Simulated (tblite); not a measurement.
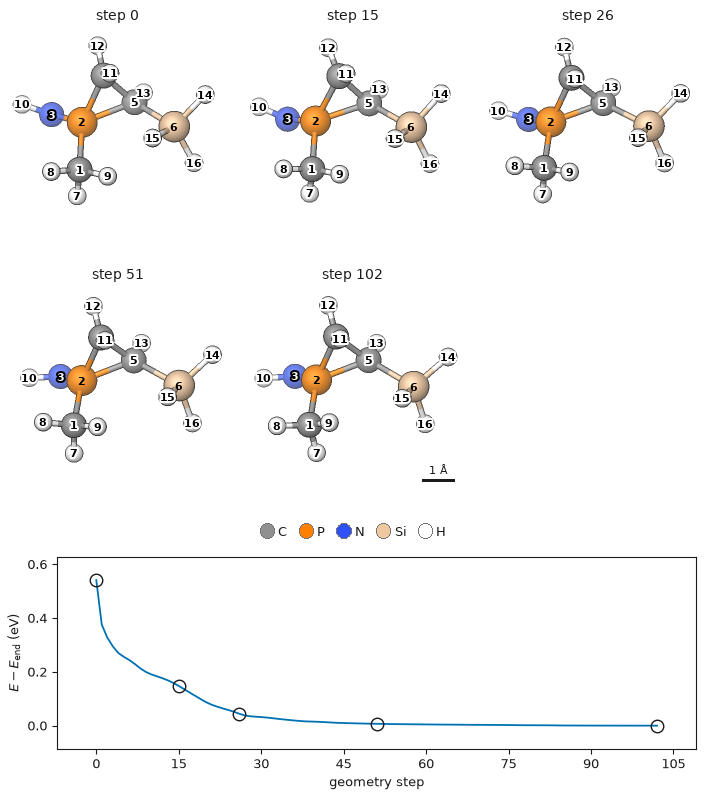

Frames of a relaxation of C3H10NPSi, marked on the history of the run. A ball-and-stick model, seen from a free direction.

The calculation used GFN2-xTB geometry optimisation, gas phase (tblite). 

### What happens along the run?

The largest move after the best rigid fit is that of an H atom, 0.71 Å. By element the largest moves are H 0.71 Å, N 0.39 Å, C 0.25 Å, Si 0.20 Å, P 0.07 Å. Among the contacts that change: C–P 1.804 → 1.844 Å, C–C 1.531 → 1.564 Å, H–N 1.043 → 1.012 Å, C–H 1.120 → 1.090 Å. Bond angles that change, for instance: C–P–C 121.3° → 108.4°, N–P–C 113.9° → 125.3°, P–C–Si 117.3° → 125.7°. Among other motions, torsion angles change about N–P by about 25°. The energy falls by 0.541 eV in 102 geometry steps. The run took 0.64 s on 1 thread of Arm Neoverse V1, with other jobs on the host. From step 0 to 15: an H atom moves most (0.24 Å), energy −0.393 eV. From step 15 to 26: an H atom moves most (0.31 Å), energy −0.103 eV. From step 26 to 51: an H atom moves most (0.26 Å), energy −0.037 eV. From step 51 to 102: an H atom moves most (0.25 Å), energy −0.007 eV.
